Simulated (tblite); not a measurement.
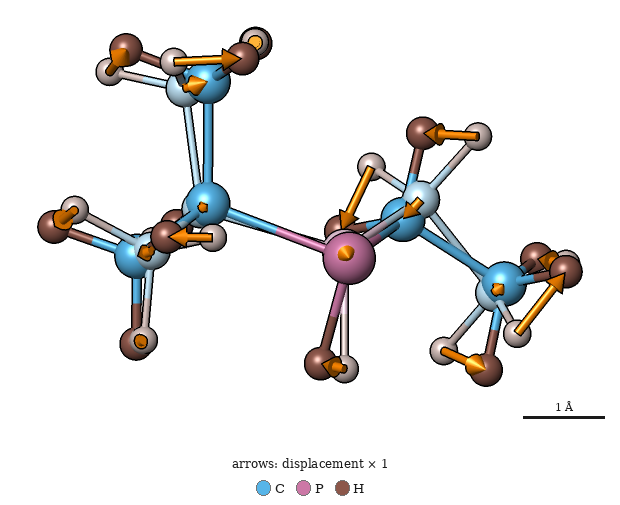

A relaxation of C5H13P. The starting structure is drawn faded, the final one solid; orange arrows show the displacements, at their true length. The two geometries are superimposed by the best rigid fit.

The picture is a ball-and-stick view, seen at a tilt.

Level of theory: GFN2-xTB geometry optimisation, gas phase in tblite 0.8.0. 

### Atoms of which element are displaced furthest, and by how much?

Hydrogen: up to 0.98 Å, against 0.36 Å for carbon.

### What happened in the run?

The atom that moves furthest after the best rigid fit is an H atom (0.98 Å). By element the largest moves are H 0.98 Å, C 0.36 Å, P 0.25 Å. Some distances before and after: H–P 1.461 → 1.405 Å, C–H 1.125 → 1.089 Å, C–P 1.834 → 1.865 Å, C–P 1.856 → 1.880 Å. Among the angles between lasting bonds that change: C–P–H 112.7° → 94.6°, C–P–C 113.4° → 99.3°, C–P–H 106.3° → 94.1°. Among other motions, groups turn about C–C by about 40°. Over 116 geometry steps the energy falls by 118.2 kJ/mol.

Cost: the GFN2-xTB geometry optimisation behind this (19 atoms in its input) took 0.71 s of wall time on one thread of Arm Neoverse V1, with a peak memory of 0.18 GiB. The host was shared with other jobs.
